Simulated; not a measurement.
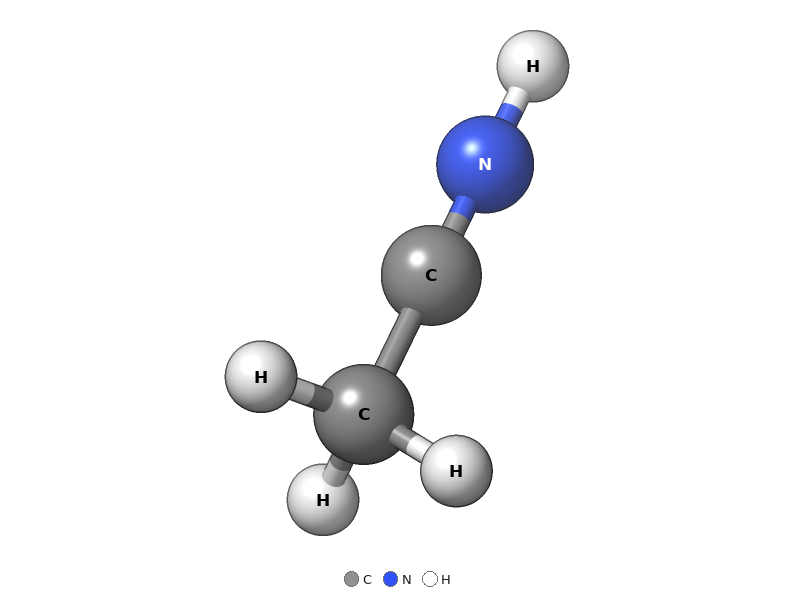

Charge +1, singlet. Computed geometry: PBE0-D4/def2-TZVP optimisation. No frequency run is at hand to confirm it as a minimum. Level of theory: RKS PBE0-D4/def2-TZVPP.

What does the calculation give?

The species is C₂H₄N⁺.
- HOMO energy (Kohn–Sham orbital): −17.31 eV
- LUMO energy (Kohn–Sham orbital): −6.72 eV
- HOMO–LUMO gap: 10.59 eV
- dispersion correction: −4.8 kJ/mol

Run time: the PBE0-D4/def2-TZVPP run behind this (7 atoms in its input) needed 1.3 s on 2 threads of Arm Neoverse V2. The host was shared, and the program was a development build.
